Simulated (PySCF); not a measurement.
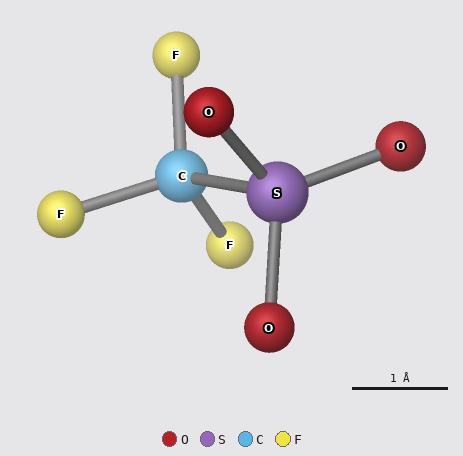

Figure 1. The input geometry (ball-and-stick view, seen at a tilt).

# Run report: CF$_{3}$O$_{3}$S (charge −1), NMR shielding calculation

System: CF$_{3}$O$_{3}$S (trifluoromethanesulfonate), charge −1.
Method: GIAO PBE0/pcSseg-1 NMR shielding, non-relativistic, gas phase (PySCF 2.14.0).

The geometry comes from this level: GFN2-xTB, NEB image 0 of 0 to 8. It belongs to a series of runs on one base structure; here: NEB image 0 of 0 to 8.

Input
```
{"job": {"kind": "nmr", "xc": "PBE0", "basis": "pcSseg-1", "pop": false}, "charge": -1, "multiplicity": 1}
O      1.475700    -0.129000     1.244600
S      1.007000    -0.065600    -0.121900
O      1.313000     1.156000    -0.832700
O      1.140000    -1.285800    -0.886300
C     -0.854300     0.059300     0.099000
F     -1.215800     1.148800     0.795900
F     -1.358400    -0.998800     0.754200
F     -1.498200     0.124600    -1.077400
```

The first line tells a small driver script what to run in PySCF; the rest is the geometry in Å.

Launched with:
```bash
OMP_NUM_THREADS=1 python <driver script> task.json out
```

What the program printed
```
coarse grid: 9232 points
cycle   1  E = -960.2441708245  dE =  2.165e+00  |g| = 1.571e+00  |ddm| = 3.069e+00
cycle   2  E = -959.2783294920  dE =  9.658e-01  |g| = 2.839e+00  |ddm| = 2.767e+00
cycle   3  E = -960.6675982835  dE = -1.389e+00  |g| = 1.379e-01  |ddm| = 1.930e+00
cycle   4  E = -960.6707941350  dE = -3.196e-03  |g| = 5.546e-02  |ddm| = 1.724e-01
cycle   5  E = -960.6712908472  dE = -4.967e-04  |g| = 1.344e-02  |ddm| = 4.050e-02
cycle   6  E = -960.6713142154  dE = -2.337e-05  |g| = 4.209e-03  |ddm| = 9.540e-03
cycle   7  E = -960.6713169860  dE = -2.771e-06  |g| = 4.986e-04  |ddm| = 2.360e-03
final grid: 91392 points
cycle   8  E = -960.7704932661  dE = -3.350e-05  |g| = 9.867e-03  |ddm| = 1.750e-02
cycle   9  E = -960.7704750975  dE =  1.817e-05  |g| = 1.423e-02  |ddm| = 1.540e-02
cycle  10  E = -960.7705095207  dE = -3.442e-05  |g| = 1.440e-03  |ddm| = 9.310e-03
cycle  11  E = -960.7705098885  dE = -3.678e-07  |g| = 2.424e-04  |ddm| = 1.309e-03
cycle  12  E = -960.7705098974  dE = -8.868e-09  |g| = 1.213e-04  |ddm| = 2.385e-04
cycle  13  E = -960.7705098997  dE = -2.309e-09  |g| = 4.187e-05  |ddm| = 9.632e-05
cycle  14  E = -960.7705099000  dE = -2.917e-10  |g| = 9.795e-06  |ddm| = 3.291e-05
```

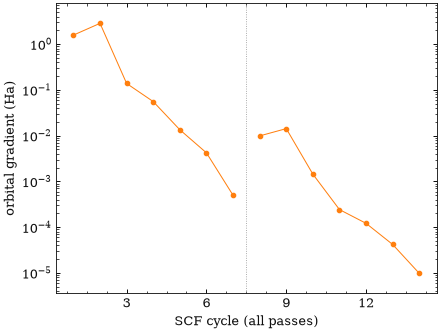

Figure 2. Convergence of the self-consistent field: orbital gradient against the SCF cycle. The dotted line marks the change from a coarse to the final integration grid. The first 7 cycles use a coarse grid, the final grid takes over at cycle 8, and the field converges after 14 cycles in all.

```
converged SCF energy = -960.7705099000

GIAO shielding tensors (ppm)
atom      isotropic    diamagn.    paramagn.     s11        s22        s33       span
  0 O      121.757     401.380    -279.622     69.978    103.954    191.340    121.362
  1 S      191.850    1049.618    -857.768     58.702    258.375    258.474    199.772
  2 O      121.735     401.370    -279.636     69.966    103.925    191.314    121.348
  3 O      121.585     401.386    -279.801     69.701    103.953    191.103    121.402
  4 C       54.011     247.680    -193.670     52.630     52.731     56.671      4.042
  5 F      272.853     475.011    -202.157    193.180    262.301    363.079    169.899
  6 F      272.695     475.036    -202.340    192.917    262.211    362.957    170.040
  7 F      272.676     475.021    -202.345    192.917    262.203    362.908    169.991
```

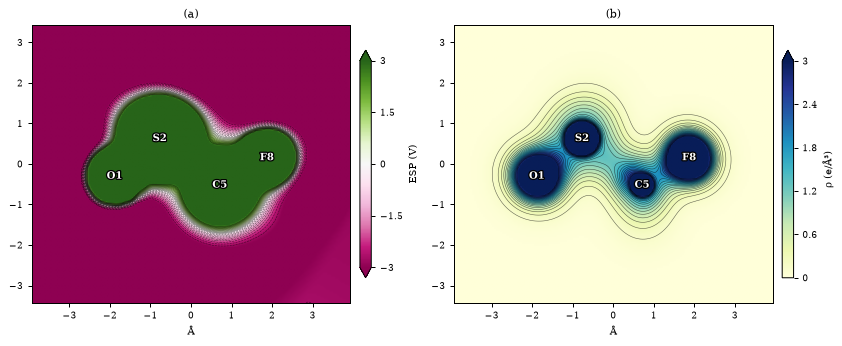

Figure 3. (a) electrostatic potential; (b) electron density on the plane of atoms O1, S2 and C5. C–F (1.34 Å): ρ at the midpoint is about 2.4 e/Å³. S–O (1.45 Å): ρ is about 2.3 e/Å³ halfway.

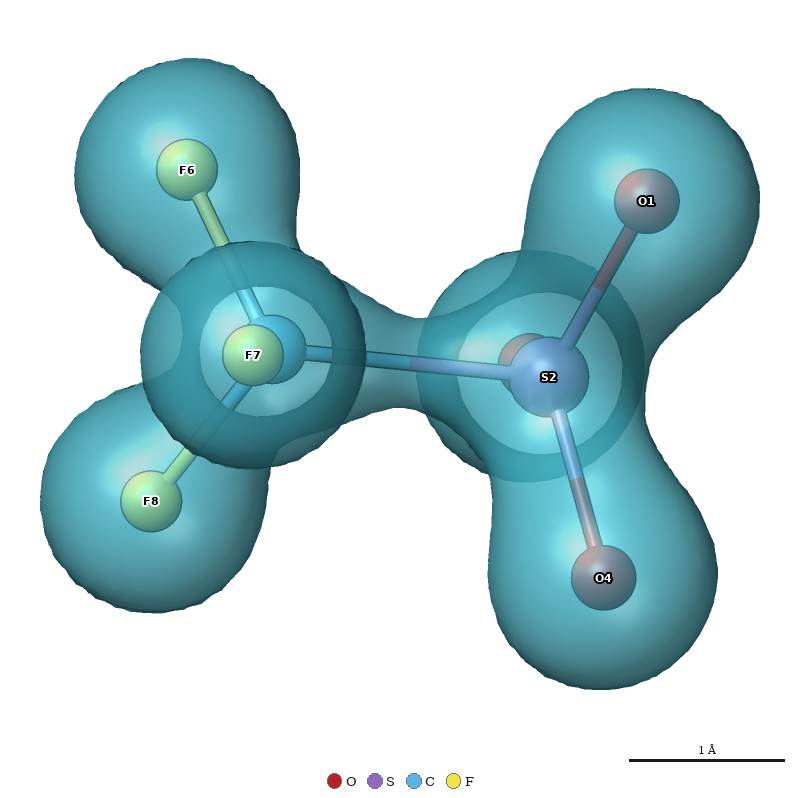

Figure 4. Isosurface of the electron density at 1 e/Å³ (cyan), seen at a tilt. At this value the surface is in one piece. On the grid the lowest density along these lines, outside the cores, is 1.9 e/Å³ (C–F, 1.34 Å), 2 e/Å³ (S–O, 1.45 Å) and 1.3 e/Å³ (C–S, 1.88 Å).

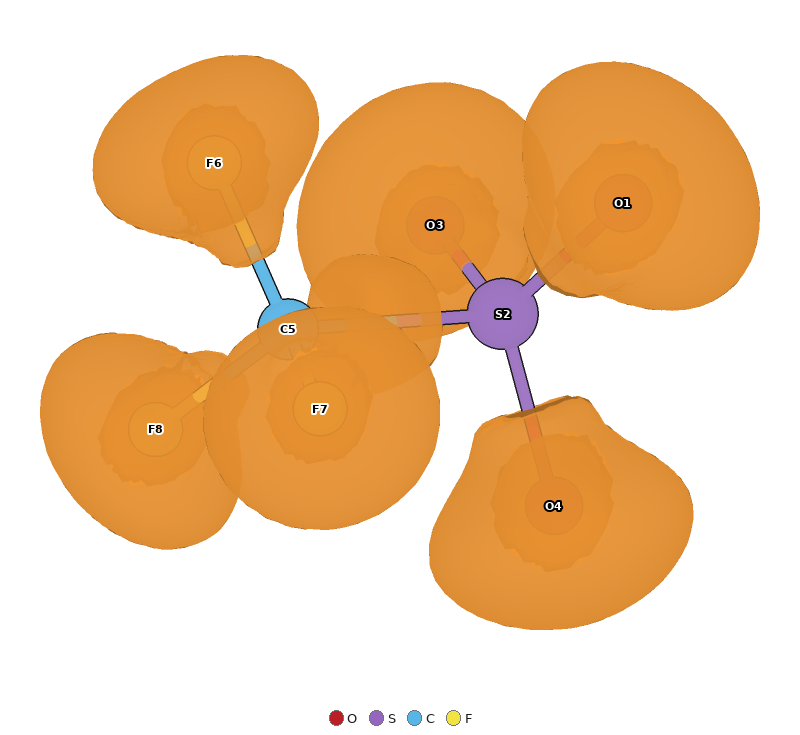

Figure 5. Isosurface of the electron localisation function at 0.75 (orange), seen at a tilt. Only the valence region is drawn (cores and ρ < 0.01 e/Å³ removed).

Summary

| quantity | value |
| --- | --- |
| outcome | converged |
| total energy | −960.770510 hartree |
| HOMO | −2.70 eV |
| LUMO | 7.57 eV |
| isotropic shielding, O | 121.6 to 121.8 ppm |
| isotropic shielding, S | 191.9 ppm |
| isotropic shielding, C | 54.0 ppm |
| isotropic shielding, F | 272.7 to 272.9 ppm |
| hardware | 1 CPU thread, shared host |
| wall time | 36 s |
| peak memory | 0.7 GiB |

Hardware: one thread of Intel Xeon at 2.5 GHz. The machine was shared with other jobs.
